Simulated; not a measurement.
C₄H₁₃GaN₂O

Input

```
crystal:
  periodic: [false, false, false]
  atoms:
    - {symbol: C, position_ang: [-1.444212, -0.579704, 1.704528]}
    - {symbol: N, position_ang: [-1.395752, 0.401922, 0.654637]}
    - {symbol: C, position_ang: [-2.617892, 1.149404, 0.526087]}
    - {symbol: Ga, position_ang: [0.038817, 0.696325, -0.426624]}
    - {symbol: O, position_ang: [0.141379, 2.215311, -1.373483]}
    - {symbol: N, position_ang: [1.444044, -0.419385, -0.677486]}
    - {symbol: C, position_ang: [2.633820, 0.030306, -1.354970]}
    - {symbol: C, position_ang: [1.498466, -1.799592, -0.281745]}
    - {symbol: H, position_ang: [-0.479536, -1.074512, 1.828833]}
    - {symbol: H, position_ang: [-1.698749, -0.117736, 2.670414]}
    - {symbol: H, position_ang: [-2.199213, -1.357465, 1.510960]}
    - {symbol: H, position_ang: [-2.857532, 1.703467, 1.446539]}
    - {symbol: H, position_ang: [-3.475752, 0.494184, 0.311094]}
    - {symbol: H, position_ang: [-2.553074, 1.872846, -0.290280]}
    - {symbol: H, position_ang: [-0.468555, 2.896849, -1.088169]}
    - {symbol: H, position_ang: [2.832459, -0.568226, -2.256551]}
    - {symbol: H, position_ang: [3.522043, -0.049862, -0.710076]}
    - {symbol: H, position_ang: [2.532425, 1.072415, -1.662368]}
    - {symbol: H, position_ang: [1.703496, -2.453122, -1.143141]}
    - {symbol: H, position_ang: [2.291207, -1.986919, 0.459073]}
    - {symbol: H, position_ang: [0.552112, -2.126498, 0.152739]}
basis:
  gaussian: {orbitals: def2-TZVPP}
hamiltonian: {xc: pbe0, dispersion: d4}
output: {orbitals: {seedname: orbitals}}
```

Run with:

```sh
dft run in.yaml --threads 4 --pin off --events-out ev --progress --plain --max-ram 41984MiB --backend cuda --devices 0, --max-vram 37GiB
```

Geometry: PBE0-D4/def2-TZVP.

Level of theory: RKS PBE0-D4/def2-TZVPP.

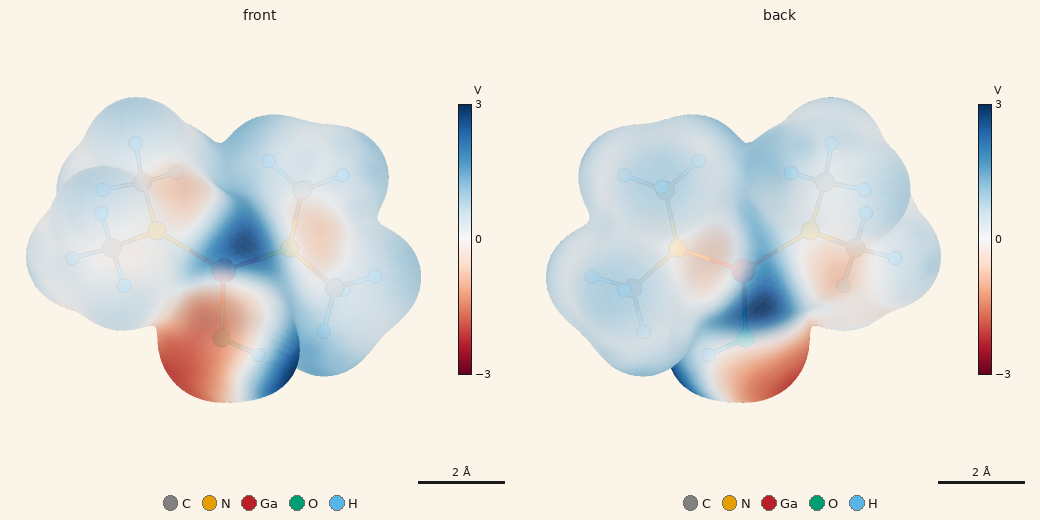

Figure 1. The molecular electrostatic potential painted on the density surface at 0.004 e/bohr³, seen from the front and from behind; red is negative and blue positive.

**Where is the surface potential most negative and most positive?**

The most negative region (about −1.9 V, or −44 kcal/mol for a unit charge) lies over O5, the most positive (about +2.8 V, or +65 kcal/mol for a unit charge) over Ga4 and H15. O5 is a likely acceptor of a hydrogen bond.

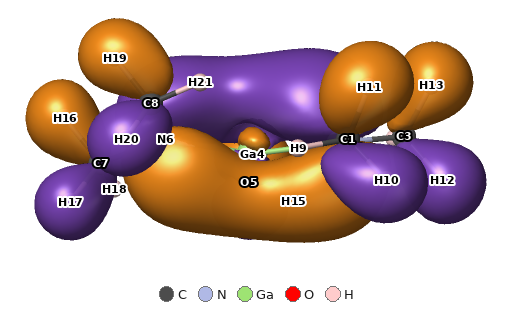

Figure 2. The HOMO−1 at ±0.06 Å⁻³ᐟ² (orange and purple are the two phases), seen from one side.

**What is the character of this orbital?**

It lies mainly on N2 (about 30 %), N6 (about 20 %) and Ga4 (about 15 %). Its energy is −6.46 eV.

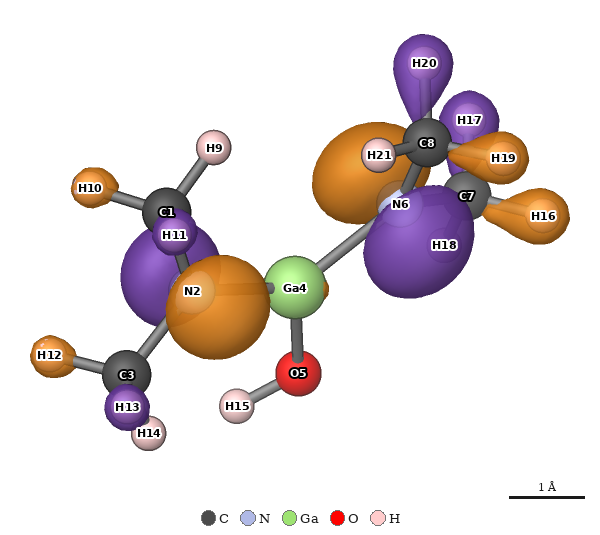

Figure 3. The HOMO at ±0.15 Å⁻³ᐟ² (orange and purple are the two phases), seen at an oblique angle.

**Where does this orbital lie, and at what energy?**

Its weight (Hirshfeld) is mainly on N6 (about 35 %), N2 (about 25 %) and Ga4 (about 5 %). Its energy is −5.89 eV.

Time and hardware: the PBE0-D4/def2-TZVPP single point behind this (21 atoms in its input) took 7.5 s of wall time on one NVIDIA H100 GPU, with 4 threads of AMD EPYC 7R13. The host and GPU were shared with other jobs. The program was a development build.
